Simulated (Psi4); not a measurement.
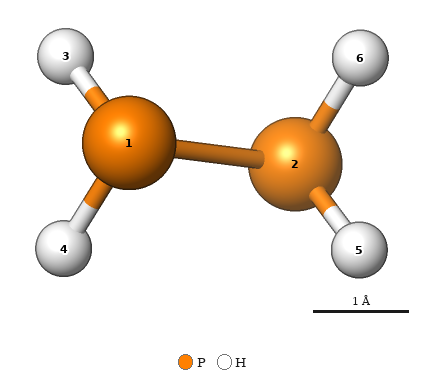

Figure 1. The input geometry (ball-and-stick view, seen at a tilt; atoms are numbered from 1 in the order of the input).

**Single-point calculation, with input and output: P2H4 (charge +1)**

System: P2H4, charge +1, multiplicity 2.
Method: TPSS/cc-pVTZ, UKS (Psi4 1.11).

The geometry is that of the parent species in another charge or spin state. The geometry comes from this level: PBE0-D4/def2-TZVP.

**Input file (job.py)**
```python
import psi4

psi4.set_memory(1600000000)
psi4.set_num_threads(1)
psi4.set_output_file('psi4.out', False)

geom = psi4.geometry("""
1 2
P      0.365100    -1.048800    -0.082300
P     -0.365200     1.049100     0.078100
H     -0.497000    -1.521600     0.945000
H     -0.572100    -1.392900    -1.094900
H      0.502800     1.524600    -0.942900
H      0.566400     1.389600     1.097000
symmetry c1
""")

options = {'reference': 'uks', 'puream': True, 'scf_type': 'pk', 'dft_radial_points': 99, 'dft_spherical_points': 590, 'd_convergence': 1e-10, 'e_convergence': 1e-10, 'maxiter': 150}
psi4.set_options(options)

e_tot = psi4.energy('tpss/cc-pVTZ', molecule=geom)
print('E =', round(e_tot, 9))
for k, v in sorted(psi4.core.scalar_variables().items()):
    print(f'{k:45s} {v:18.10f}')
```

Command:
```bash
python job.py
```

**What the program printed**
```
Psi4 1.11 release

   => Loading Basis Set <=

    Name: CC-PVTZ
    Role: ORBITAL
    Keyword: BASIS

         ---------------------------------------------------------
                                   SCF
                              UKS Reference
                        1 Threads,   1525 MiB Core
         ---------------------------------------------------------

  ==> Geometry <==

    Molecular point group: c1
    Full point group: C1

    Geometry (in Angstrom), charge = 1, multiplicity = 2:

       Center              X                  Y                   Z               Mass
    ------------   -----------------  -----------------  -----------------  -----------------
         P            0.365145417507    -1.048936252521    -0.080392464712    30.973761998420
         P           -0.365154582493     1.048963747479     0.080007535288    30.973761998420
         H           -0.496954582493    -1.521736252521     0.946907535288     1.007825032230
         H           -0.572054582493    -1.393036252521    -1.092992464712     1.007825032230
         H            0.502845417507     1.524463747479    -0.940992464712     1.007825032230
         H            0.566445417507     1.389463747479     1.098907535288     1.007825032230

  Running in c1 symmetry.

  Rotational constants: A =      2.15258  B =      0.19476  C =      0.19342 [cm^-1]
  Rotational constants: A =  64532.86850  B =   5838.88252  C =   5798.62070 [MHz]
  Nuclear repulsion =   88.619053933149516

  Charge       = 1
  Multiplicity = 2
  Electrons    = 33
  Nalpha       = 17
  Nbeta        = 16

  ==> Algorithm <==

  SCF Algorithm Type is PK.
  DIIS enabled.
  MOM disabled.
  Fractional occupation disabled.
  Guess Type is SAD.
  Energy threshold   = 1.00e-10
  Density threshold  = 1.00e-10
  Integral threshold = 1.00e-12

  ==> Primary Basis <==

  Basis Set: CC-PVTZ
    Blend: CC-PVTZ
    Number of shells: 48
    Number of basis functions: 124
    Number of Cartesian functions: 138
    Spherical Harmonics?: true
    Max angular momentum: 3

  ==> DFT Potential <==

   => LibXC <=

    Version 7.1.2

   => Composite Functional: TPSS <=

    TPSS Meta-GGA XC Functional

    Deriv               =              1
    GGA                 =           TRUE
    Meta                =           TRUE

    Exchange Hybrid     =          FALSE
    MP2 Hybrid          =          FALSE

   => Exchange Functionals <=

    1.0000   XC_MGGA_X_TPSS

   => Correlation Functionals <=

    1.0000   XC_MGGA_C_TPSS

   => LibXC Density Thresholds  <==

    XC_MGGA_C_TPSS:  1.00E-15
    XC_MGGA_X_TPSS:  1.00E-15

   => Molecular Quadrature <=

    Radial Scheme          =       TREUTLER
    Pruning Scheme         =           NONE
    Nuclear Scheme         =       TREUTLER

    Blocking Scheme        =         OCTREE
    BS radius alpha        =              1
    Pruning alpha          =              1
    Radial Points          =             99
    Spherical Points       =            590
    Total Points           =         333260
    Total Blocks           =           2409
    Max Points             =            256
    Max Functions          =            124
    Weights Tolerance      =       1.00E-15

  ==> Integral Setup <==

  Using in-core PK algorithm.
   Calculation information:
      Number of atoms:                   6
      Number of AO shells:              48
      Number of primitives:            152
      Number of atomic orbitals:       138
      Number of basis functions:       124

      Integral cutoff                 1.00e-12
      Number of threads:                 1

  Performing in-core PK
  Using 60070250 doubles for integral storage.
  We computed 674439 shell quartets total.
  Whereas there are 692076 unique shell quartets.

  ==> DiskJK: Disk-Based J/K Matrices <==

    J tasked:                  Yes
    K tasked:                   No
    wK tasked:                  No
    Memory [MiB]:             1029
    Schwarz Cutoff:          1E-12

  Cached 4.2% of DFT collocation blocks in 0.107 [GiB].

  Minimum eigenvalue in the overlap matrix is 2.7386415617E-03.
  Reciprocal condition number of the overlap matrix is 5.0798037667E-04.
    Using symmetric orthogonalization.

  ==> Pre-Iterations <==

  SCF Guess: Superposition of Atomic Densities via on-the-fly atomic UHF (no occupation information).

   -------------------------
    Irrep   Nso     Nmo
   -------------------------
     A        124     124
   -------------------------
    Total     124     124
   -------------------------

  ==> Iterations <==

                        Total Energy        Delta E     RMS |[F,P]|

   @UKS iter SAD:  -684.87642474107781   -6.84876e+02   0.00000e+00
   @UKS iter   1:  -684.81414593625504    6.22788e-02   2.61640e-03 DIIS/ADIIS
   @UKS iter   2:  -684.83421089847332   -2.00650e-02   1.60276e-03 DIIS/ADIIS
   @UKS iter   3:  -684.85145191035201   -1.72410e-02   3.39254e-04 DIIS/ADIIS
   @UKS iter   4:  -684.85273470064965   -1.28279e-03   6.46133e-05 DIIS
   @UKS iter   5:  -684.85279421529901   -5.95146e-05   1.63748e-05 DIIS
   @UKS iter   6:  -684.85279898069643   -4.76540e-06   4.14606e-06 DIIS
   @UKS iter   7:  -684.85279925395571   -2.73259e-07   3.88104e-06 DIIS
   @UKS iter   8:  -684.85279940005182   -1.46096e-07   2.07499e-06 DIIS
   @UKS iter   9:  -684.85279945650882   -5.64570e-08   4.24469e-07 DIIS
   @UKS iter  10:  -684.85279945913760   -2.62878e-09   3.28602e-08 DIIS
   @UKS iter  11:  -684.85279945915181   -1.42109e-11   1.24264e-08 DIIS
   @UKS iter  12:  -684.85279945915340   -1.59162e-12   5.92957e-09 DIIS
   @UKS iter  13:  -684.85279945915454   -1.13687e-12   5.75008e-10 DIIS
   @UKS iter  14:  -684.85279945915386    6.82121e-13   2.41850e-10 DIIS
   @UKS iter  15:  -684.85279945915363    2.27374e-13   1.22244e-10 DIIS
   @UKS iter  16:  -684.85279945915397   -3.41061e-13   5.03962e-11 DIIS
  Energy and wave function converged.

  ==> Post-Iterations <==

   Electrons on quadrature grid:
      Nalpha   =   17.0000000009 ; deviation = 9.301e-10
      Nbeta    =   15.9999999490 ; deviation = -5.099e-08
      Ntotal   =   32.9999999499 ; deviation = -5.006e-08

   @Spin Contamination Metric:   1.031149201E-02
   @S^2 Expected:                7.500000000E-01
   @S^2 Observed:                7.603114920E-01
   @S   Expected:                5.000000000E-01
   @S   Observed:                5.000000000E-01

    Orbital Energies [Eh]
    ---------------------

    Alpha Occupied:

       1A    -76.897348     2A    -76.897344     3A     -6.649010
       4A     -6.648967     5A     -4.830718     6A     -4.830464
       7A     -4.825637     8A     -4.825612     9A     -4.824674
      10A     -4.824646    11A     -0.886462    12A     -0.793074
      13A     -0.615419    14A     -0.570277    15A     -0.558223
      16A     -0.556097    17A     -0.491675

    Alpha Virtual:

      18A     -0.274910    19A     -0.234450    20A     -0.225927
      21A     -0.210860    22A     -0.153384    23A     -0.066110
      24A     -0.062808    25A     -0.054771    26A     -0.046896
      27A     -0.025535    28A      0.014799    29A      0.016712
      30A      0.032558    31A      0.057400    32A      0.075154
      33A      0.113398    34A      0.131545    35A      0.173925
      36A      0.197122    37A      0.199141    38A      0.217955
      39A      0.273187    40A      0.310310    41A      0.318366
      42A      0.329963    43A      0.346070    44A      0.495449
      45A      0.511082    46A      0.591199    47A      0.605595
      48A      0.633217    49A      0.654906    50A      0.666819
      51A      0.695877    52A      0.718885    53A      0.808544
      54A      0.869303    55A      0.898827    56A      0.929785
      57A      0.963344    58A      0.971661    59A      1.010288
      60A      1.012806    61A      1.083729    62A      1.098444
      63A      1.119885    64A      1.121222    65A      1.143697
      66A      1.147310    67A      1.194620    68A      1.256481
      69A      1.281479    70A      1.288308    71A      1.291882
      72A      1.370502    73A      1.427681    74A      1.448223
      75A      1.468223    76A      1.499146    77A      1.524606
      78A      1.566670    79A      1.695090    80A      1.756683
      81A      1.757830    82A      1.810370    83A      1.919493
      84A      2.129060    85A      2.132354    86A      2.418342
      87A      2.446060    88A      2.585246    89A      2.613876
      90A      2.665326    91A      2.996909    92A      2.998616
      93A      3.035438    94A      3.077302    95A      3.105857
      96A      3.132661    97A      3.173759    98A      3.210894
      99A      3.320402   100A      3.407884   101A      3.412846
     102A      3.484765   103A      3.496200   104A      3.547757
     105A      3.585210   106A      3.585937   107A      3.593141
     108A      3.604109   109A      3.745531   110A      3.760364
     111A      3.764823   112A      3.815999   113A      3.842672
     114A      3.847925   115A      3.956392   116A      4.009062
     117A      4.015672   118A      4.036820   119A      4.085228
     120A      4.104776   121A      4.566957   122A      4.604419
     123A      5.276334   124A      5.361850

    Beta Occupied:

       1A    -76.895168     2A    -76.895164     3A     -6.646770
       4A     -6.646728     5A     -4.825982     6A     -4.825682
       7A     -4.824195     8A     -4.824171     9A     -4.821883
      10A     -4.821863    11A     -0.875318    12A     -0.777916
      13A     -0.610641    14A     -0.564946    15A     -0.551305
      16A     -0.527863

    Beta Virtual:

      17A     -0.437090    18A     -0.252110    19A     -0.219672
      20A     -0.217858    21A     -0.200736    22A     -0.144458
      23A     -0.048594    24A     -0.047775    25A     -0.042903
      26A     -0.033600    27A     -0.023186    28A      0.018847
      29A      0.030780    30A      0.047800    31A      0.072329
      32A      0.086490    33A      0.118254    34A      0.145435
      35A      0.181336    36A      0.208437    37A      0.224780
      38A      0.232443    39A      0.282625    40A      0.323249
      41A      0.328014    42A      0.336872    43A      0.359571
      44A      0.511643    45A      0.529812    46A      0.599437
      47A      0.612660    48A      0.639097    49A      0.663983
      50A      0.676393    51A      0.708493    52A      0.728824
      53A      0.820542    54A      0.876276    55A      0.920157
      56A      0.947348    57A      0.976664    58A      0.980961
      59A      1.020823    60A      1.029991    61A      1.101580
      62A      1.115175    63A      1.136280    64A      1.136314
      65A      1.164951    66A      1.172554    67A      1.210793
      68A      1.274436    69A      1.296994    70A      1.302294
      71A      1.305532    72A      1.384437    73A      1.440058
      74A      1.468283    75A      1.484360    76A      1.519564
      77A      1.545794    78A      1.583404    79A      1.714403
      80A      1.770613    81A      1.775223    82A      1.824235
      83A      1.933016    84A      2.141477    85A      2.146966
      86A      2.432507    87A      2.462058    88A      2.602080
      89A      2.626531    90A      2.678442    91A      3.004840
      92A      3.006143    93A      3.043493    94A      3.087346
      95A      3.117801    96A      3.144424    97A      3.184037
      98A      3.221451    99A      3.340251   100A      3.440025
     101A      3.442735   102A      3.506024   103A      3.521791
     104A      3.573422   105A      3.605040   106A      3.606343
     107A      3.626765   108A      3.631289   109A      3.753311
     110A      3.768139   111A      3.776036   112A      3.827434
     113A      3.852468   114A      3.858116   115A      3.971988
     116A      4.032751   117A      4.035764   118A      4.061052
     119A      4.102572   120A      4.119203   121A      4.589867
     122A      4.626779   123A      5.299439   124A      5.383395

    Final Occupation by Irrep:
              A
    DOCC [    16 ]
    SOCC [     1 ]
    NA   [    17 ]
    NB   [    16 ]

  @UKS Final Energy:  -684.85279945915397

   => Energetics <=

    Nuclear Repulsion Energy =             88.6190539331495160
    One-Electron Energy =               -1114.0013719744688387
    Two-Electron Energy =                 388.2217119455168017
    DFT Exchange-Correlation Energy =     -47.6921933633513433
    Empirical Dispersion Energy =           0.0000000000000000
    VV10 Nonlocal Energy =                  0.0000000000000000
    Total Energy =                       -684.8527994591539709

  UHF NO Occupations:
  HONO-2 :   15  A 1.9998062
  HONO-1 :   16  A 1.9953554
  HONO-0 :   17  A 1.0000000
  LUNO+0 :   18  A 0.0046446
  LUNO+1 :   19  A 0.0001938
  LUNO+2 :   20  A 0.0000995
  LUNO+3 :   21  A 0.0000848

Computation Completed

Properties will be evaluated at   0.000000,   0.000000,   0.000000 [a0]

Properties computed using the SCF density matrix

 Multipole Moments:

 ------------------------------------------------------------------------------------
     Multipole            Electronic (a.u.)      Nuclear  (a.u.)        Total (a.u.)
 ------------------------------------------------------------------------------------

 L = 1.  Multiply by 2.5417464519 to convert [e a0] to [Debye]
 Dipole X            :         -0.0002486            0.0002725            0.0000239
 Dipole Y            :          0.0007739           -0.0008175           -0.0000436
 Dipole Z            :         -0.0102741            0.0114446            0.0011705
 Magnitude           :                                                    0.0011715

 ------------------------------------------------------------------------------------

	total time  =        144 seconds =       2.40 minutes
```

**Standard output**
```
E = -684.852799459
CURRENT ENERGY                                   -684.8527994592
CURRENT REFERENCE ENERGY                         -684.8527994592
DD SOLVATION ENERGY                                 0.0000000000
DFT FUNCTIONAL TOTAL ENERGY                      -684.8527994592
DFT TOTAL ENERGY                                 -684.8527994592
DFT VV10 ENERGY                                     0.0000000000
DFT XC ENERGY                                     -47.6921933634
GRID ELECTRONS ALPHA                               17.0000000009
GRID ELECTRONS BETA                                15.9999999490
GRID ELECTRONS TOTAL                               32.9999999499
NUCLEAR REPULSION ENERGY                           88.6190539331
ONE-ELECTRON ENERGY                             -1114.0013719745
PCM POLARIZATION ENERGY                             0.0000000000
PE ENERGY                                           0.0000000000
SCF ITERATION ENERGY                             -684.8527994592
SCF ITERATIONS                                     16.0000000000
SCF TOTAL ENERGY                                 -684.8527994592
TWO-ELECTRON ENERGY                               388.2217119455
XC GRID RADIAL POINTS                              99.0000000000
XC GRID SPHERICAL POINTS                          590.0000000000
XC GRID TOTAL POINTS                           333260.0000000000
```

**Results in brief**

```csv
quantity,value
outcome,converged
total energy,−684.852799 hartree
basis functions,124
⟨S²⟩,0.760
hardware,"1 thread of Intel Xeon (Sapphire Rapids), 192 GiB of memory available, shared host"
wall time,2.4 min
peak memory,0.98 GiB
```
